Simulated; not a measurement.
# Single-point calculation of BeB3

BeB3 (P-1, 8 atoms in the cell), computed with DFT PBE, scalar-relativistic, plane waves, PAW, no spin polarisation.

The structure was made by swapping elements on the sites of another compound; it need not be a known phase. It belongs to a series of runs on one base structure; here: the structure that the rattled A15 type (Pm-3n, No. 223) fell into. Figures and captions count atoms from 1; the log counts them from 0 in places.

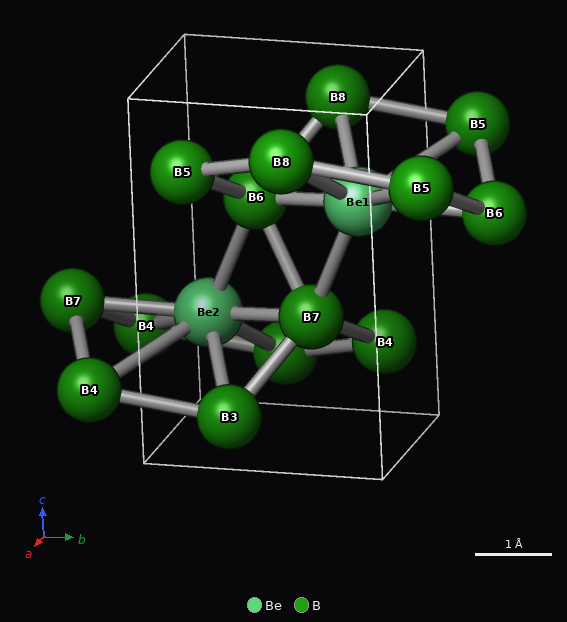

**Figure 1.** The input geometry (ball-and-stick view of the cell of the calculation, seen slightly off an axis; bonded neighbours outside the cell are drawn too; atoms are numbered from 1 in the order of the input).

### The input
```yaml
crystal:
  lattice:
    - [3.2440235733, 0.0, 0.0]
    - [0.424115566, 3.3761344646, 0.0]
    - [0.9138630402, 0.1822205525, 5.3020184891]
  atoms:
    - { symbol: Be, position: [0.5961935954, 0.848951394, 0.6841807152] }
    - { symbol: Be, position: [0.4038064046, 0.151048606, 0.3158192848] }
    - { symbol: B, position: [0.9153519925, 0.3458131412, 0.1281491852] }
    - { symbol: B, position: [0.066762322, 0.8012177969, 0.2043172501] }
    - { symbol: B, position: [0.933237678, 0.1987822031, 0.7956827499] }
    - { symbol: B, position: [0.4351493819, 0.3778860951, 0.6469123259] }
    - { symbol: B, position: [0.5648506181, 0.6221139049, 0.3530876741] }
    - { symbol: B, position: [0.0846480075, 0.6541868588, 0.8718508148] }
basis:
  ecutwfc: 420
kpoints:
  mp_grid: { grid: [6, 6, 4] }
hamiltonian:
  xc: pbe
scf:
  occupations: { method: gaussian, width: 0.1 }
  lower_state_search: "off"
output:
  forces: true
  stress: true
  eigenvalues: true
```

Run as:
```bash
dft run input.yaml --threads 1 --pin off --max-ram 2560MiB --backend cpu --events-out ev --progress --plain --runs-dir out
```

### The program's output
```
Engine: dft, aarch64-unknown-linux-gnu
Pseudopotentials: kind: paw
Pseudopotential: Be, paw, valence charge 2, recommended cutoff 420 eV (normal), Be.paw
Pseudopotential: B, paw, valence charge 3, recommended cutoff 420 eV (normal), B.paw
Functional definition: PBE
  parameter kappa = 0.804
  parameter beta = 0.06672455060314922
  exchange = pbe_x(kappa = kappa, mu = beta*pi^2/3)
  correlation = pbe_c(beta = beta)
Crystal: 8 atoms, lattice volume = 58.069 Å³
Basis set: ecut = 420 eV, 1143 PW (Γ), exchange–correlation on 48×48×72 points (8 copies of the dense FFT grid, shifted against one another)
Bands: 19, of which v1, the nominal top of the filled ones, is band 11 counted from 1 (10 counted from 0)
Symmetry: 2 space group operations
Space group: P-1 (ITA 2), of the structure as read, at distance tolerance 3.9e-5 Å
k-points: 76 of 144
Non-local potential: Be, projectors of the file, l = 0: 2, l = 1: 2, l = 2: 1
Non-local potential: B, projectors of the file, l = 0: 2, l = 1: 2, l = 2: 1
PAW form: soft (Blöchl's): semilocal exchange-correlation on the pseudo side does not see the compensation charge
PAW one-centre angular grid: Be, 110 points (default); XC on 64 Gauss nodes
PAW one-centre angular grid: B, 110 points (default); XC on 64 Gauss nodes
Initial density: superposition of atomic densities (neutral atoms: chi_scale 0, normalization atom), corrected by the library's trained network
Initial wavefunctions: pseudopotential atomic-orbital guess
Functional: x = pbe(κ = 0.804, μ = 0.2195149727645171), c = pbe(β = 0.06672455060314922)
SCF iter   1: F=—  HF=-1120.074028 eV  |F-HF|=—  |Δ(HF+E_count)|=         —  Δρ=5.12e-3  dr2=1.48e-2  ethr=1.77e-3  ⟨swp⟩=5.6  Hψ=8326  notcnv=0  defer=50
preconditioner: auto → Kerker (q_TF=auto, 2.321 Å⁻¹)  [metal: Δε(μ)=0.034 eV  Ē_g=11.681 eV  σ=0.100 eV  W_gap=0.19  n_scr=12 (ndim 8)  ℏωp=22.9 eV  f_vac=0.000  D(μ)=1.16/eV (n_scr^D=4)]
SCF iter   2: F=—  HF=-1120.072638 eV  |F-HF|=—  |Δ(HF+E_count)|=   1.39e-3  Δρ=2.75e-3  dr2=4.90e-3  ethr=6.74e-5  ⟨swp⟩=1.2  Hψ=2168  notcnv=0  defer=69
SCF iter   3: F=—  HF=-1120.071903 eV  |F-HF|=—  |Δ(HF+E_count)|=   7.36e-4  Δρ=5.94e-4  dr2=2.42e-4  ethr=2.23e-5  ⟨swp⟩=2.8  Hψ=2089  notcnv=0  defer=69
SCF iter   4: F=—  HF=-1120.071859 eV  |F-HF|=—  |Δ(HF+E_count)|=   4.31e-5  Δρ=1.99e-4  dr2=3.27e-5  ethr=1.10e-6  ⟨swp⟩=2.0  Hψ=1960  notcnv=0  defer=69
SCF iter   5: F=—  HF=-1120.071784 eV  |F-HF|=—  |Δ(HF+E_count)|=   7.57e-5  Δρ=5.02e-5  dr2=1.75e-6  ethr=1.49e-7  ⟨swp⟩=2.0  Hψ=2058  notcnv=0  defer=69
SCF iter   6: F=-1120.071784 eV  HF=-1120.071784 eV  |F-HF|=3.32e-8  |Δ(HF+E_count)|=   3.57e-7  Δρ=9.53e-6  dr2=8.19e-8  ethr=4.55e-10  ⟨swp⟩=7.6  Hψ=7480  notcnv=0
SCF 1 converged in 6 iterations: F = -1120.071784 eV  dr2 = 8.19e-8
  greatest PAW one-centre occupation: 0.536 electrons in one spin orbital (limit 2), on the B atom at site 6 (counted from 0), in its partial waves of l = 0
SCF converged after 6 iterations
Free energy (F): -1120.071784 eV
Harris-Foulkes:  -1120.071784 eV  (|F-HF|=3.32e-8)
Internal energy: -1120.066029 eV  (E = F + TS)
E sigma→0 (E₀):  -1120.068906 eV
Entropy (-TS):   -0.005756 eV (-0.719 meV/atom)
Fermi energy:    9.137505 eV
--- Per-component energies (eV) ---
  E_band       = 63.682242
  E_kinetic    = 339.131872
  E_local      = -142.702624  (includes V_loc(G=0)·N_el)
  E_nonlocal   = 77.416325
  E_hartree    = 40.437620
  E_xc         = -233.530903
  E_vxc        = -272.019559  (∫ρ·V_xc dr)
  E_paw        = -590.931476  (= ΣΔE_a)
  E_vpaw       = -19.020002  (= ΣTr[D̂ρ^β])
  E_aug_tail   = -0.000019  (compensation charges beyond the density's cutoff)
  E_ewald      = -609.886823
  E_smearing   = -0.005756  (= −TS)
  E_closure    = -0.000000  (closes the sum)
  Σ components = -1120.071784   (vs F -1120.071784, Δ=0.00e0)
--- Forces (eV/Å), atoms counted from 1 ---
  atom   1  Be    -0.02068228     0.01206266     0.00453898
  atom   2  Be     0.02068228    -0.01206266    -0.00453898
  atom   3  B     -0.02849332    -0.01035653     0.04264881
  atom   4  B     -0.01389805     0.03862530    -0.02962756
  atom   5  B      0.01389805    -0.03862530     0.02962756
  atom   6  B     -0.02342019     0.00761476     0.00848273
  atom   7  B      0.02342019    -0.00761476    -0.00848273
  atom   8  B      0.02849332     0.01035653    -0.04264881
  max |Σ_I F_I| component: 6.94e-18 eV/Å
--- Stress (GPa, compression-positive) ---
       -0.057161      -0.566032      -0.265514
       -0.566037       0.234699       0.390358
       -0.265520       0.390353      -0.191259
  P = ⅓ Tr σ = -0.0046 GPa (-0.046 kbar)
--- Band table (eV; the first three rows and the last of 76) ---
  k-point 0: bands = ["-5.6752", "-2.0661", "-1.0248", "3.3016", "4.3206", "5.1105", "5.6407", "6.3052", "6.9931", "7.0935", "7.6686", "8.4290", "11.1412", "13.4711", "14.1777", "15.1159", "15.9546", "16.0727", "17.5043"]
  k-point 1: bands = ["-5.4534", "-3.2946", "0.6468", "3.4166", "4.3515", "5.0311", "5.4761", "5.7206", "6.2332", "6.4395", "8.3369", "8.8121", "11.3567", "13.6392", "14.0055", "15.0173", "16.0405", "16.9509", "17.2681"]
  k-point 2: bands = ["-5.0440", "-4.1712", "2.9328", "3.0891", "3.6151", "4.3264", "5.4556", "5.5056", "5.8528", "6.0666", "8.6757", "9.2131", "11.3141", "13.5754", "14.1314", "15.7736", "15.8413", "16.4076", "17.4985"]
  k-point 75: bands = ["-2.0932", "-0.8399", "-0.1517", "0.3850", "1.1086", "2.2757", "2.9267", "3.5006", "5.6814", "6.0516", "7.2471", "10.9054", "11.7003", "13.0371", "13.3010", "14.4111", "19.0577", "20.2668", "20.4371"]
```

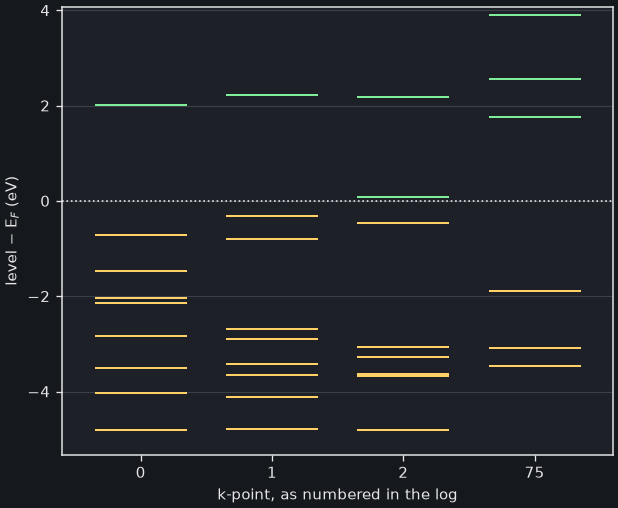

**Figure 2.** Kohn–Sham levels near the Fermi level (dotted) at the few k-points that the log prints; levels within 0.02 eV of each other stand side by side. The system is metallic on the full mesh.

### Results in brief

| quantity | value |
| --- | --- |
| outcome | converged |
| space group (tolerance 0.01 Å) | P-1 (2) |
| electrons treated | 22 |
| free energy | −1120.0718 eV |
| Fermi energy | 9.138 eV |
| gap on the k-point mesh | none (metallic) |
| pressure | 0.00 GPa |
| largest force (length of the vector) | 0.052 eV/Å |
| hardware | 1 thread of Arm Neoverse V1, 112 GiB of memory available, shared host |
| wall time | 5.2 s |
| peak memory | 0.34 GiB |
